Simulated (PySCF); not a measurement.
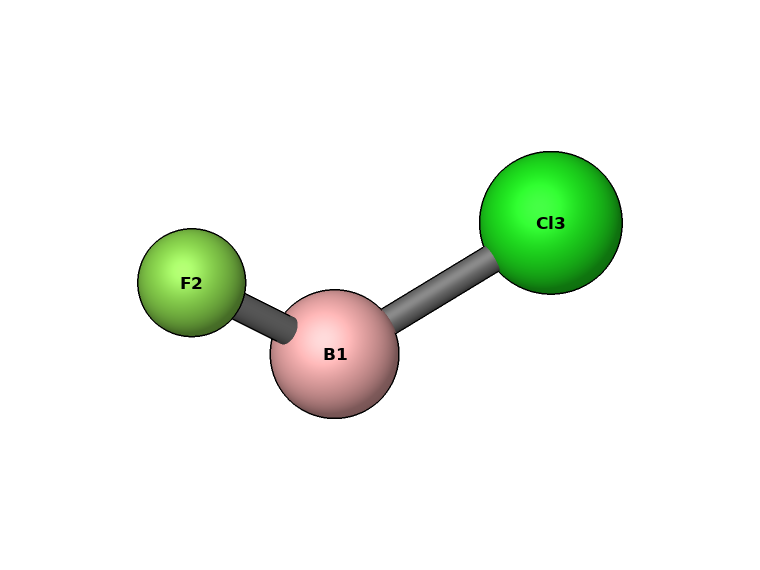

The questions are on atomic polar tensor charges. State: neutral, doublet. The geometry was computed by an optimisation with PBE0/def2-TZVP. Properties computed with UKS-based PBE0, B def2-TZVP, F def2-TZVP, Cl def2-TZVP; non-relativistic; density fitting (PySCF 2.14.0).

List the atomic polar tensor charges.

```
atom  value (e)
  B1       0.86
  F2      −0.49
 Cl3      −0.37
```

Timing: the PySCF run behind this (3 atoms in its input) took 30 s (wall time) on 4 threads of Intel Xeon Platinum 8259CL (Skylake/Cascade Lake). The host was shared with other jobs, which can slow a run.
